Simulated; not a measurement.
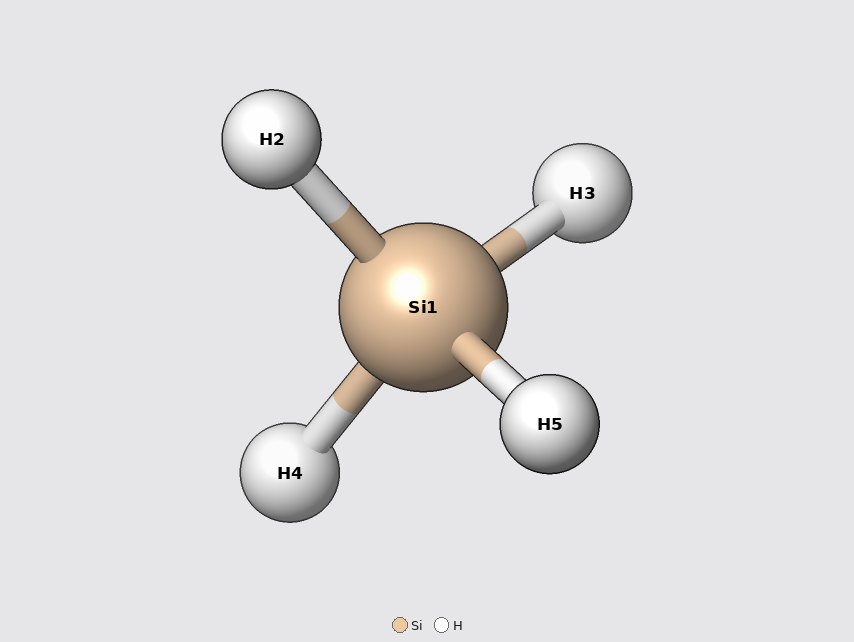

Computed geometry: PBE0-D4/def2-TZVP optimisation.

Which atoms are bonded, and how long are the bonds?

| bond | length (Å) |
| --- | --- |
| Si1–H2 | 1.485 |
| Si1–H3 | 1.485 |
| Si1–H4 | 1.485 |
| Si1–H5 | 1.485 |

Cost: the PBE0-D4/def2-TZVP relaxation behind this (5 atoms in its input) took 0.85 s (wall time) on 4 threads of Arm Neoverse V1. The host was shared, so the time is rough. The program was a development build.
